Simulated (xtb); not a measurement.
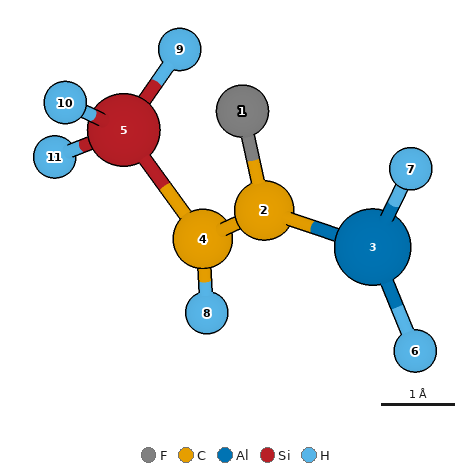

The input geometry (ball-and-stick view, seen at a tilt; atoms are numbered from 1 in the order of the input). Sticks mark near contacts.

C2H6AlFSi: frequency calculation (part 1 of 2)

C2H6AlFSi, SMILES F[C]([AlH2])=C[SiH3], computed with GFN1-xTB (xtb 6.7.1).

The geometry was optimised with GFN1-xTB.

### The program's output
```
* xtb version 6.7.1
   ID    Z sym.   atoms
    1    9 F      1
    2    6 C      2, 4
    3   13 Al     3
    4   14 Si     5
    5    1 H      6-11

           -------------------------------------------------
          |                Calculation Setup                |
           -------------------------------------------------

          program call               : xtb geom.xyz --chrg 0 -I detailed.inp --hess --gfn 1 -P 1
          coordinate file            : geom.xyz
          omp threads                :                     1

           -------------------------------------------------
          |                 G F N 1 - x T B                 |
           -------------------------------------------------

      * Hamiltonian:
        H0-scaling (s, p, d)           1.850000    2.250000    2.000000
        zeta-weighting                 0.000000
      * Dispersion:
        s8                             2.400000
        a1                             0.630000
        a2                             5.000000
        s9                             0.000000
      * Repulsion:
        kExp                           1.500000
        rExp                           1.000000
      * Coulomb:
        alpha                          2.000000
        third order                    atomic
        anisotropic                    false
      * Halogen bond correction:
        rad-scale                      1.300000
        damping                        0.440000

          ...................................................
          :                      SETUP                      :
          :.................................................:
          :  # basis functions                  44          :
          :  # atomic orbitals                  42          :
          :  # shells                           24          :
          :  # electrons                        28          :
          :  # halogen bonds                     0          :
          :  max. iterations                   250          :
          :  Hamiltonian                  GFN1-xTB          :
          :  restarted?                      false          :
          :  GBSA solvation                  false          :
          :  PC potential                    false          :
          :  electronic temp.          300.0000000     K    :
          :  accuracy                    1.0000000          :
          :  -> integral cutoff          0.2500000E+02      :
          :  -> integral neglect         0.1000000E-07      :
          :  -> SCF convergence          0.1000000E-05 Eh   :
          :  -> wf. convergence          0.2000000E-04 e    :
          :  Broyden damping             0.4000000          :
          :  net charge                          0          :
          :  unpaired electrons                  0          :
          ...................................................

 iter      E             dE          RMSdq      gap      omega  full diag
   1    -15.7344187 -0.157344E+02  0.676E+00    4.29       0.0  T
   2    -15.8158020 -0.813833E-01  0.399E+00    3.79       1.0  T
   3    -15.8136777  0.212434E-02  0.195E+00    3.91       1.0  T
   4    -15.8286053 -0.149276E-01  0.295E-01    3.83       1.0  T
   5    -15.8290246 -0.419318E-03  0.742E-02    3.82       1.0  T
   6    -15.8290451 -0.205279E-04  0.807E-03    3.83       3.7  T
   7    -15.8290455 -0.374192E-06  0.250E-03    3.83      12.1  T
   8    -15.8290455 -0.211511E-07  0.826E-04    3.83      36.5  T
   9    -15.8290455 -0.525105E-09  0.196E-04    3.83     154.0  T
  10    -15.8290455 -0.139186E-09  0.381E-05    3.83     791.1  T

   *** convergence criteria satisfied after 10 iterations ***

         #    Occupation            Energy/Eh            Energy/eV
      -------------------------------------------------------------
         1        2.0000           -0.8623484             -23.4657
       ...           ...                  ...                  ...
         8        2.0000           -0.5257020             -14.3051
         9        2.0000           -0.4872135             -13.2578
        10        2.0000           -0.4664264             -12.6921
        11        2.0000           -0.4634556             -12.6113
        12        2.0000           -0.4537984             -12.3485
        13        2.0000           -0.4456403             -12.1265
        14        2.0000           -0.4267881             -11.6135 (HOMO)
        15                         -0.2859901              -7.7822 (LUMO)
        16                         -0.2194601              -5.9718
        17                         -0.1760855              -4.7915
        18                         -0.1437466              -3.9115
        19                         -0.1282471              -3.4898
       ...                                ...                  ...
        42                          1.5807152              43.0134
      -------------------------------------------------------------
                  HL-Gap            0.1407980 Eh            3.8313 eV
             Fermi-level           -0.3563891 Eh           -9.6978 eV

 SCC (total)                   0 d,  0 h,  0 min,  0.020 sec
 SCC setup                      ...        0 min,  0.000 sec (  0.613%)
 Dispersion                     ...        0 min,  0.000 sec (  0.281%)
 classical contributions        ...        0 min,  0.000 sec (  0.110%)
 integral evaluation            ...        0 min,  0.005 sec ( 24.618%)
 iterations                     ...        0 min,  0.005 sec ( 25.327%)
 molecular gradient             ...        0 min,  0.010 sec ( 47.746%)
 printout                       ...        0 min,  0.000 sec (  1.232%)

         :::::::::::::::::::::::::::::::::::::::::::::::::::::
         ::                     SUMMARY                     ::
         :::::::::::::::::::::::::::::::::::::::::::::::::::::
         :: total energy             -15.707376900756 Eh    ::
         :: gradient norm              0.000074438714 Eh/a0 ::
         :: HOMO-LUMO gap              3.831309363219 eV    ::
         ::.................................................::
         :: SCC energy               -15.829045499442 Eh    ::
         :: -> electrostatic           0.018822543016 Eh    ::
         :: repulsion energy           0.125333625626 Eh    ::
         :: dispersion energy         -0.003665026940 Eh    ::
         :: halogen bond corr.         0.000000000000 Eh    ::
         :: add. restraining           0.000000000000 Eh    ::
         :: total charge              -0.000000000000 e     ::
         :::::::::::::::::::::::::::::::::::::::::::::::::::::

           -------------------------------------------------
          |                Numerical Hessian                |
           -------------------------------------------------
step length          :   0.01000
SCC accuracy         :   0.30000
Hessian scale factor :   1.00000
frozen atoms in %    :   0.00000    0
RMS gradient         :   0.00007
estimated CPU  time      0.02 min

writing file <hessian>.

 projected vibrational frequencies (cm⁻¹)
eigval :       -0.00    -0.00    -0.00    -0.00     0.00     0.00
eigval :       84.05    89.58    90.94   187.96   293.46   320.00
eigval :      331.01   479.94   523.32   569.69   592.45   639.26
eigval :      726.32   748.17   802.37   805.68   841.36   902.64
eigval :      949.36  1101.14  1577.85  1721.33  1769.80  2170.26
eigval :     2220.18  2229.02  3053.70
           -------------------------------------------------
          |                Property Printout                |
           -------------------------------------------------

    * Orbital Energies and Occupations

         #    Occupation            Energy/Eh            Energy/eV
      -------------------------------------------------------------
         1        2.0000           -0.8623486             -23.4657
         2        2.0000           -0.6538330             -17.7917
         3        2.0000           -0.6250437             -17.0083
         4        2.0000           -0.5972295             -16.2514
         5        2.0000           -0.5722529             -15.5718
         6        2.0000           -0.5702228             -15.5166
         7        2.0000           -0.5484199             -14.9233
         8        2.0000           -0.5257021             -14.3051
         9        2.0000           -0.4872136             -13.2578
        10        2.0000           -0.4664267             -12.6921
        11        2.0000           -0.4634555             -12.6113
        12        2.0000           -0.4537984             -12.3485
        13        2.0000           -0.4456403             -12.1265
        14        2.0000           -0.4267882             -11.6135 (HOMO)
        15                         -0.2859902              -7.7822 (LUMO)
        16                         -0.2194603              -5.9718
        17                         -0.1760856              -4.7915
        18                         -0.1437468              -3.9115
        19                         -0.1282472              -3.4898
        20                         -0.1149633              -3.1283
        21                         -0.1062234              -2.8905
        22                         -0.0921856              -2.5085
        23                         -0.0781130              -2.1256
        24                         -0.0712454              -1.9387
        25                         -0.0633720              -1.7244
       ...                                ...                  ...
        42                          1.5807152              43.0134
      -------------------------------------------------------------
                  HL-Gap            0.1407980 Eh            3.8313 eV
             Fermi-level           -0.3563892 Eh           -9.6978 eV

  Mulliken/CM5 charges         n(s)   n(p)   n(d)
     1F    -0.21318 -0.22878   1.818  5.395  0.000
     2C     0.12387  0.16939   1.187  2.689  0.000
     3Al    0.38778  0.18987   1.305  1.105  0.202
     4C    -0.13241 -0.14459   1.103  3.029  0.000
     5Si    0.23751 -0.06864   1.267  1.909  0.586
     6H    -0.12877 -0.04705   1.129  0.000  0.000
     7H    -0.10921 -0.02493   1.109  0.000  0.000
     8H     0.04893  0.10517   0.951  0.000  0.000
     9H    -0.06384  0.02563   1.064  0.000  0.000
    10H    -0.06383  0.02563   1.064  0.000  0.000
    11H    -0.08685 -0.00169   1.087  0.000  0.000

Wiberg/Mayer (AO) data.
largest (>0.10) Wiberg bond orders for each atom

 ---------------------------------------------------------------------------
     #   Z sym  total        # sym  WBO       # sym  WBO       # sym  WBO
```

The xtb run behind this (11 atoms in its input) took 1.3 s of wall time on one thread of Intel Xeon at 2.7 GHz. Launch command: `xtb geom.xyz --chrg 0 -I detailed.inp --hess --gfn 1 -P 1 | tee out.txt`. The host was shared with other jobs, which can slow a run.
